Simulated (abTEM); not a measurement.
# Diffracted beams against thickness: BaSi₂ along [210]

BaSi₂ in the hexagonal space group P6/mmm; a = 4.192 Å and c = 5.070 Å. A parallel beam of 200 keV electrons enters along [210]; the intensities behind ever thicker crystals come from a multislice simulation (abTEM), averaged over 3 snapshots of vibrating atoms. Each diffracted beam stands for itself alone; its equivalents by symmetry are as strong.

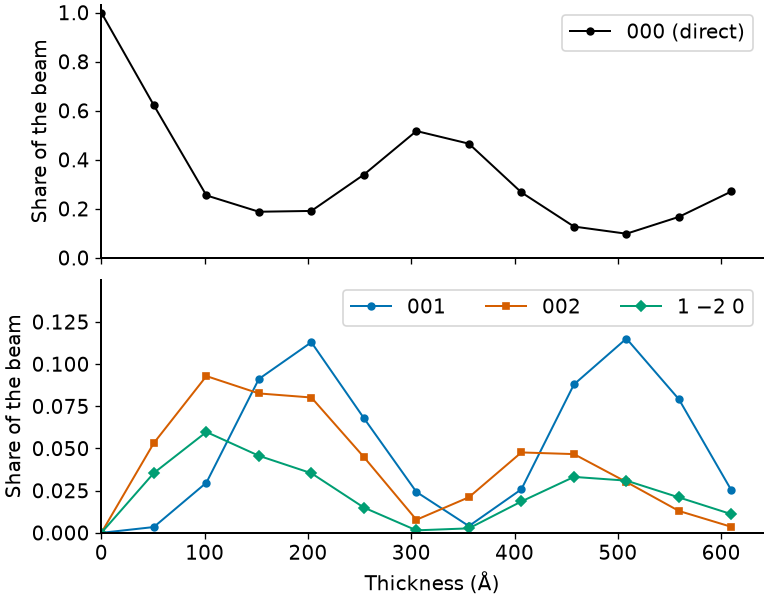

The direct beam falls to 19 % near 152 Å and is back at 52 % near 305 Å. Electrons scatter so strongly that those in the diffracted beams are scattered back again; in thick crystals intensity swings to and fro between the beams. The strongest diffracted beam, 001, reaches 11.5 % at 508 Å. The potential includes the change by bonding. With free atoms instead, the largest difference among the thicknesses shown is on 000 at 356 Å: 48.3 instead of 46.6 %. The run says nothing on whether this crystal structure is the stable one.

Measured cost: 48 s on 1 thread of Arm Neoverse V1, shared host (abTEM, diffraction pattern, BaSi2).
